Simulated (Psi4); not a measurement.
# Property calculation, with input and output: AlNH$_{3}$O

AlNH$_{3}$O, multiplicity 2, computed with BP86/def2-SVP, UKS (Psi4 1.11).

The geometry comes from this level: PBE0-D4/def2-TZVP.

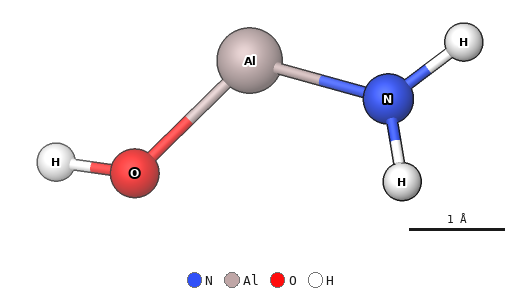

**Figure 1.** The structure (ball-and-stick view, seen at a tilt). Sticks mark near contacts. Bond lengths as drawn: Al–N 1.77 Å, Al–O 1.71 Å, H–N 1.01 Å and H–O 0.96 Å.

**Input file (job.inp)**
```
memory 1600 MB

molecule m {
  0 2
  N     -0.923900     0.240200    -0.760800
  Al     0.595200     0.601300     0.070700
  O      1.194100    -0.618500     1.101200
  H     -1.434300    -0.623600    -0.657200
  H     -1.394700     0.861600    -1.396800
  H      2.005700    -0.525100     1.596800
  symmetry c1
}

set globals {
  basis                def2-SVP
  reference            uks
  puream               true
  scf_type             direct
  dft_radial_points    99
  dft_spherical_points 590
  ints_tolerance       1e-12
  maxiter              150
}

E, wfn = energy('bp86', return_wfn=True)
oeprop(wfn, 'DIPOLE', 'QUADRUPOLE', 'MULLIKEN_CHARGES', 'LOWDIN_CHARGES', title='BP86')
```

Command:
```bash
psi4 -i job.inp -o job.out -n 1
```

**Output**
```
Psi4 1.11 release

   => Loading Basis Set <=

    Name: DEF2-SVP
    Role: ORBITAL
    Keyword: BASIS

         ---------------------------------------------------------
                                   SCF
                              UKS Reference
                        1 Threads,   1525 MiB Core
         ---------------------------------------------------------

  ==> Geometry <==

    Molecular point group: c1
    Full point group: C1

    Geometry (in Angstrom), charge = 0, multiplicity = 2:

       Center              X                  Y                   Z               Mass
    ------------   -----------------  -----------------  -----------------  -----------------
         N           -1.280411442031     0.083452239351    -0.900907630127    14.003074004430
         AL           0.238688557969     0.444552239351    -0.069407630127    26.981538530000
         O            0.837588557969    -0.775247760649     0.961092369873    15.994914619570
         H           -1.790811442031    -0.780347760649    -0.797307630127     1.007825032230
         H           -1.751211442031     0.704852239351    -1.536907630127     1.007825032230
         H            1.649188557969    -0.681847760649     1.456692369873     1.007825032230

  Running in c1 symmetry.

  Rotational constants: A =      1.20143  B =      0.21392  C =      0.18159 [cm^-1]
  Rotational constants: A =  36018.08450  B =   6413.10815  C =   5443.82226 [MHz]
  Nuclear repulsion =   93.731213434316217

  Charge       = 0
  Multiplicity = 2
  Electrons    = 31
  Nalpha       = 16
  Nbeta        = 15

  ==> Algorithm <==

  SCF Algorithm Type is DIRECT.
  DIIS enabled.
  MOM disabled.
  Fractional occupation disabled.
  Guess Type is SAD.
  Energy threshold   = 1.00e-06
  Density threshold  = 1.00e-06
  Integral threshold = 1.00e-12

  ==> Primary Basis <==

  Basis Set: DEF2-SVP
    Blend: DEF2-SVP
    Number of shells: 29
    Number of basis functions: 61
    Number of Cartesian functions: 64
    Spherical Harmonics?: true
    Max angular momentum: 2

  ==> DFT Potential <==

   => LibXC <=

    Version 7.1.2

   => Composite Functional: BP86 <=

    BP86 GGA Exchange-Correlation Functional

    Deriv               =              1
    GGA                 =           TRUE
    Meta                =          FALSE

    Exchange Hybrid     =          FALSE
    MP2 Hybrid          =          FALSE

   => Exchange Functionals <=

    1.0000     XC_GGA_X_B88

   => Correlation Functionals <=

    1.0000     XC_GGA_C_P86

   => LibXC Density Thresholds  <==

    XC_GGA_C_P86:  1.00E-15
    XC_GGA_X_B88:  1.00E-15

   => Molecular Quadrature <=

    Radial Scheme          =       TREUTLER
    Pruning Scheme         =           NONE
    Nuclear Scheme         =       TREUTLER

    Blocking Scheme        =         OCTREE
    BS radius alpha        =              1
    Pruning alpha          =              1
    Radial Points          =             99
    Spherical Points       =            590
    Total Points           =         336034
    Total Blocks           =           2481
    Max Points             =            256
    Max Functions          =             60
    Weights Tolerance      =       1.00E-15

   => Loading Basis Set <=

    Name: (DEF2-SVP AUX)
    Role: JKFIT
    Keyword: DF_BASIS_SCF

  Starting with a DF guess...

  ==> Integral Setup <==

  DFHelper Memory: AOs need 0.011 GiB; user supplied 0.658 GiB.
  SCF_SUBTYPE=INCORE selected. In-core MEM_DF algorithm will be used.
  Using in-core AOs.

  ==> MemDFJK: Density-Fitted J/K Matrices <==

    J tasked:                   Yes
    K tasked:                    No
    wK tasked:                   No
    Memory [MiB]:               673
    Algorithm:                 Core
    Schwarz Cutoff:           1E-12
    Mask sparsity (%):       0.9675
    Fitting Condition:        1E-10

   => Auxiliary Basis Set <=

  Basis Set: (DEF2-SVP AUX)
    Blend: DEF2-UNIVERSAL-JKFIT
    Number of shells: 106
    Number of basis functions: 336
    Number of Cartesian functions: 401
    Spherical Harmonics?: true
    Max angular momentum: 4

  Cached 100.0% of DFT collocation blocks in 0.460 [GiB].

  Minimum eigenvalue in the overlap matrix is 2.4313519211E-02.
  Reciprocal condition number of the overlap matrix is 5.2693467420E-03.
    Using symmetric orthogonalization.

  ==> Pre-Iterations <==

  SCF Guess: Superposition of Atomic Densities via on-the-fly atomic UHF (no occupation information).

   -------------------------
    Irrep   Nso     Nmo
   -------------------------
     A         61      61
   -------------------------
    Total      61      61
   -------------------------

  ==> Iterations <==

                           Total Energy        Delta E     RMS |[F,P]|

   @DF-UKS iter SAD:  -373.52238239524974   -3.73522e+02   0.00000e+00
   @DF-UKS iter   1:  -373.47957574261522    4.28067e-02   1.97130e-02 ADIIS/DIIS
   @DF-UKS iter   2:  -370.36154912964867    3.11803e+00   4.02311e-02 ADIIS/DIIS
   @DF-UKS iter   3:  -374.06062506542889   -3.69908e+00   4.18028e-03 ADIIS/DIIS
   @DF-UKS iter   4:  -374.07082967526696   -1.02046e-02   3.69884e-03 ADIIS/DIIS
   @DF-UKS iter   5:  -374.09093582735261   -2.01062e-02   1.16590e-03 ADIIS/DIIS
   @DF-UKS iter   6:  -374.09382732855920   -2.89150e-03   1.58500e-04 ADIIS/DIIS
   @DF-UKS iter   7:  -374.09387151166499   -4.41831e-05   2.75955e-05 DIIS
   @DF-UKS iter   8:  -374.09387291921115   -1.40755e-06   6.19048e-06 DIIS
   @DF-UKS iter   9:  -374.09387299742656   -7.82154e-08   1.03433e-06 DIIS
   @DF-UKS iter  10:  -374.09387300138627   -3.95971e-09   3.60501e-07 DIIS

  DF guess converged.

  ==> DirectJK: Integral-Direct J/K Matrices <==

    J tasked:                  Yes
    K tasked:                   No
    wK tasked:                  No
    Integrals threads:           1
    Screening Type:           CSAM
    Screening Cutoff:        1E-12
    Incremental Fock:           No

   @UKS iter  11:  -374.09382301239407   -3.74094e+02   1.17240e-06 DIIS
   @UKS iter  12:  -374.09382301495390   -2.55983e-09   1.97131e-07 DIIS
  Energy and wave function converged.

  ==> Post-Iterations <==

   Electrons on quadrature grid:
      Nalpha   =   15.9999994720 ; deviation = -5.280e-07
      Nbeta    =   14.9999994828 ; deviation = -5.172e-07
      Ntotal   =   30.9999989548 ; deviation = -1.045e-06

   @Spin Contamination Metric:   2.106618265E-03
   @S^2 Expected:                7.500000000E-01
   @S^2 Observed:                7.521066183E-01
   @S   Expected:                5.000000000E-01
   @S   Observed:                5.000000000E-01

    Orbital Energies [Eh]
    ---------------------

    Alpha Occupied:

       1A    -55.409047     2A    -18.755965     3A    -13.979317
       4A     -3.928136     5A     -2.536197     6A     -2.534852
       7A     -2.530649     8A     -0.865695     9A     -0.735138
      10A     -0.444174    11A     -0.422175    12A     -0.359943
      13A     -0.293460    14A     -0.266456    15A     -0.210897
      16A     -0.166162

    Alpha Virtual:

      17A     -0.026699    18A      0.018862    19A      0.032265
      20A      0.105761    21A      0.113286    22A      0.114342
      23A      0.134058    24A      0.286355    25A      0.324005
      26A      0.368282    27A      0.388152    28A      0.421623
      29A      0.459633    30A      0.551319    31A      0.613255
      32A      0.622550    33A      0.694829    34A      0.734246
      35A      0.746407    36A      0.836903    37A      0.864173
      38A      0.939946    39A      0.945877    40A      0.992892
      41A      1.159927    42A      1.178181    43A      1.232135
      44A      1.426999    45A      1.572236    46A      1.670689
      47A      1.701716    48A      1.855972    49A      2.073573
      50A      2.142763    51A      2.171379    52A      2.402698
      53A      2.511634    54A      2.619106    55A      2.687383
      56A      2.767051    57A      2.886435    58A      3.012907
      59A      3.052765    60A      3.216423    61A      3.612047

    Beta Occupied:

       1A    -55.407048     2A    -18.753602     3A    -13.977893
       4A     -3.925211     5A     -2.533368     6A     -2.529994
       7A     -2.528145     8A     -0.861107     9A     -0.733482
      10A     -0.441666    11A     -0.419699    12A     -0.352958
      13A     -0.282339    14A     -0.263724    15A     -0.209642

    Beta Virtual:

      16A     -0.108055    17A      0.001818    18A      0.033508
      19A      0.042080    20A      0.115070    21A      0.117518
      22A      0.125992    23A      0.159329    24A      0.306967
      25A      0.333129    26A      0.399485    27A      0.433437
      28A      0.464925    29A      0.477369    30A      0.552895
      31A      0.616407    32A      0.635576    33A      0.703870
      34A      0.746097    35A      0.748307    36A      0.839660
      37A      0.872279    38A      0.948667    39A      0.948762
      40A      1.004841    41A      1.165598    42A      1.183129
      43A      1.232889    44A      1.427618    45A      1.574672
      46A      1.673672    47A      1.703565    48A      1.858268
      49A      2.077286    50A      2.144354    51A      2.172656
      52A      2.405432    53A      2.513115    54A      2.625864
      55A      2.692082    56A      2.774793    57A      2.887217
      58A      3.016725    59A      3.058734    60A      3.219827
      61A      3.614022

    Final Occupation by Irrep:
              A
    DOCC [    15 ]
    SOCC [     1 ]
    NA   [    16 ]
    NB   [    15 ]

  @UKS Final Energy:  -374.09382301495390

   => Energetics <=

    Nuclear Repulsion Energy =             93.7312134343162171
    One-Electron Energy =                -703.7648431501163486
    Two-Electron Energy =                 271.2895160849018339
    DFT Exchange-Correlation Energy =     -35.3497093840556289
    Empirical Dispersion Energy =           0.0000000000000000
    VV10 Nonlocal Energy =                  0.0000000000000000
    Total Energy =                       -374.0938230149538981

  UHF NO Occupations:
  HONO-2 :   14  A 1.9997542
  HONO-1 :   15  A 1.9992597
  HONO-0 :   16  A 1.0000000
  LUNO+0 :   17  A 0.0007403
  LUNO+1 :   18  A 0.0002458
  LUNO+2 :   19  A 0.0000457
  LUNO+3 :   20  A 0.0000061

Computation Completed

Properties will be evaluated at   0.000000,   0.000000,   0.000000 [a0]

Properties computed using the SCF density matrix

 Multipole Moments:

 ------------------------------------------------------------------------------------
     Multipole            Electronic (a.u.)      Nuclear  (a.u.)        Total (a.u.)
 ------------------------------------------------------------------------------------

 L = 1.  Multiply by 2.5417464519 to convert [e a0] to [Debye]
 Dipole X            :          1.9846372           -1.9880953           -0.0034581
 Dipole Y            :          1.2999021           -1.1262401            0.1736620
 Dipole Z            :          0.6591264           -0.7510462           -0.0919198
 Magnitude           :                                                    0.1965189

 ------------------------------------------------------------------------------------

	total time  =          6 seconds =       0.10 minutes

Properties will be evaluated at   0.000000,   0.000000,   0.000000 [a0]

Properties computed using the BP86 density matrix

 Multipole Moments:

 ------------------------------------------------------------------------------------
     Multipole            Electronic (a.u.)      Nuclear  (a.u.)        Total (a.u.)
 ------------------------------------------------------------------------------------

 L = 1.  Multiply by 2.5417464519 to convert [e a0] to [Debye]
 Dipole X            :          1.9846372           -1.9880953           -0.0034581
 Dipole Y            :          1.2999021           -1.1262401            0.1736620
 Dipole Z            :          0.6591264           -0.7510462           -0.0919198
 Magnitude           :                                                    0.1965189

 L = 2.  Multiply by 1.3450342976 to convert [e a0^2] to [Debye ang]
 Quadrupole XX       :       -110.6871794           95.7860290          -14.9011504
 Quadrupole XY       :         19.5962783          -19.7288578           -0.1325795
 Quadrupole XZ       :        -71.7114422           74.3531286            2.6416865
 Quadrupole YY       :        -51.1814560           32.1276038          -19.0538522
 Quadrupole YZ       :         29.8635676          -29.7913730            0.0721947
 Quadrupole ZZ       :        -82.1930365           65.1840529          -17.0089835
 Traceless XX        :        -29.3332888           31.4201338            2.0868450
 Traceless YY        :         30.1724346          -32.2382914           -2.0658568
 Traceless ZZ        :         -0.8391458            0.8181577           -0.0209881

 ------------------------------------------------------------------------------------
  Mulliken Charges: (a.u.)
   Center  Symbol    Alpha    Beta     Spin     Total
       1     N     3.70528  3.68935  0.01593 -0.39462
       2    AL     6.76004  5.86418  0.89586  0.37577
       3     O     4.24238  4.16922  0.07316 -0.41160
       4     H     0.45027  0.42799  0.02228  0.12173
       5     H     0.43601  0.43860 -0.00259  0.12539
       6     H     0.40602  0.41065 -0.00464  0.18333

   Total alpha = 16.00000, Total beta = 15.00000, Total charge =  0.00000

  Lowdin Charges: (a.u.)
   Center  Symbol    Alpha    Beta     Spin     Total
       1     N     3.62178  3.58989  0.03189 -0.21167
       2    AL     6.83104  5.96326  0.86778  0.20569
       3     O     4.13775  4.06254  0.07521 -0.20029
       4     H     0.47520  0.45895  0.01625  0.06584
       5     H     0.46893  0.46649  0.00244  0.06458
       6     H     0.46529  0.45886  0.00643  0.07585

  Total alpha = 16.00000, Total beta = 15.00000, Total charge = -0.00000

    Psi4 run time: 0:00:06.11
```

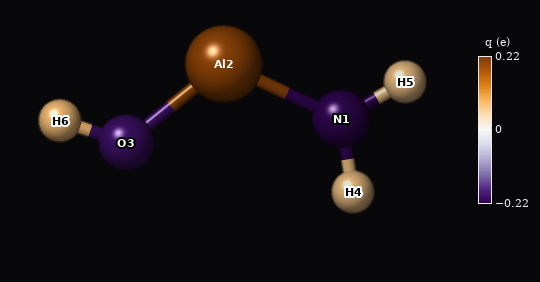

**Figure 2.** Löwdin charges, as the colour of each atom (ball-and-stick view, seen on its broad side; atoms are numbered from 1 in the order of the input). By element: N −0.21, Al +0.21, O −0.20 and H +0.06 to +0.08 e.

**Summary**

```json
{"quantity": "outcome", "value": "converged"}
{"quantity": "total energy", "value": "−374.093823 hartree"}
{"quantity": "basis functions", "value": "61"}
{"quantity": "⟨S²⟩", "value": "0.752"}
{"quantity": "dipole moment", "value": "0.50 D"}
{"quantity": "hardware", "value": "1 thread of INTEL XEON PLATINUM @ 2.30GHz (Emerald Rapids), 24 GiB of memory available, shared host"}
{"quantity": "wall time", "value": "6.9 s"}
{"quantity": "peak memory", "value": "0.71 GiB"}
```
